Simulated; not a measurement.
```json
{"atom": "Si", "x (Å)": "-1.1699", "y (Å)": "0.5559", "z (Å)": "-1.1063"}
{"atom": "H", "x (Å)": "-0.5316", "y (Å)": "1.8186", "z (Å)": "-0.6313"}
{"atom": "H", "x (Å)": "-0.1072", "y (Å)": "-0.2956", "z (Å)": "-1.7061"}
{"atom": "H", "x (Å)": "-2.1164", "y (Å)": "0.9307", "z (Å)": "-2.1938"}
{"atom": "C", "x (Å)": "-2.0540", "y (Å)": "-0.3196", "z (Å)": "0.2838"}
{"atom": "H", "x (Å)": "1.1867", "y (Å)": "1.0804", "z (Å)": "0.7605"}
{"atom": "O", "x (Å)": "1.2402", "y (Å)": "0.1951", "z (Å)": "1.1285"}
{"atom": "C", "x (Å)": "2.3417", "y (Å)": "-0.4681", "z (Å)": "0.5482"}
{"atom": "H", "x (Å)": "-1.3388", "y (Å)": "-0.5694", "z (Å)": "1.0695"}
{"atom": "H", "x (Å)": "-2.8358", "y (Å)": "0.3138", "z (Å)": "0.7086"}
{"atom": "H", "x (Å)": "-2.5202", "y (Å)": "-1.2405", "z (Å)": "-0.0736"}
{"atom": "H", "x (Å)": "2.2424", "y (Å)": "-0.5608", "z (Å)": "-0.5397"}
{"atom": "H", "x (Å)": "3.2910", "y (Å)": "0.0305", "z (Å)": "0.7767"}
{"atom": "H", "x (Å)": "2.3723", "y (Å)": "-1.4709", "z (Å)": "0.9751"}
```

The reactant side of a reaction path; geometry: PBE0-D4/def2-TZVP.

Computed with an electronic-structure code, RKS PBE0-D4/def2-TZVPP.

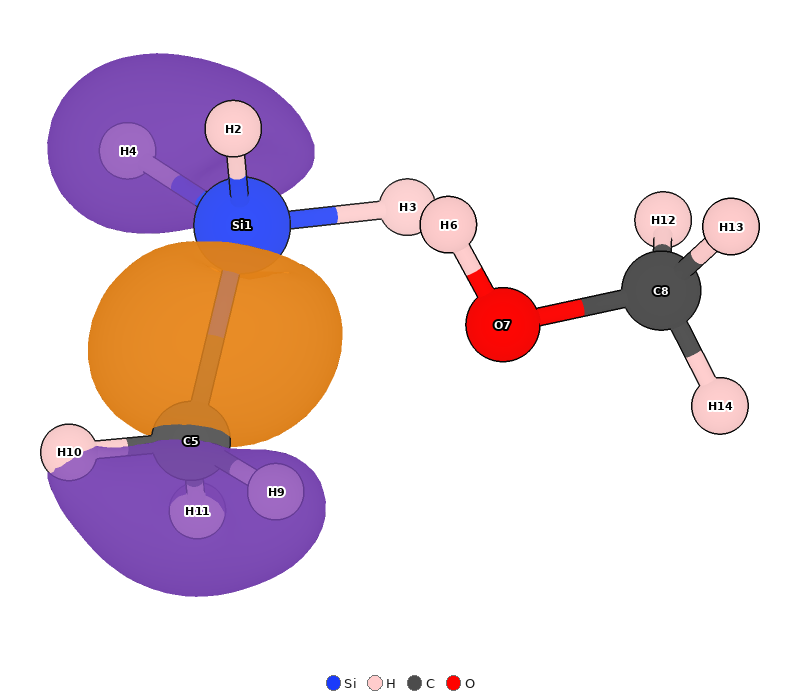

CH6Si···CH4O. The HOMO−1 at ±0.15 Å⁻³ᐟ² (orange and purple are the two phases), seen at a tilt.

**Where does this orbital lie, and at what energy?**

It lies mainly on C5 (about 40 %), Si1 (about 30 %), H4 (about 15 %) and H9 (about 5 %). Its energy is −9.09 eV.

The PBE0-D4/def2-TZVPP run behind this (14 atoms in its input) took 0.8 s of wall time on 8 threads of AMD EPYC 9R45. Command: `dft run in.yaml --threads 8 --pin off --events-out ev --progress --plain --max-ram 19148MiB`. The host was shared, and the program was a development build.
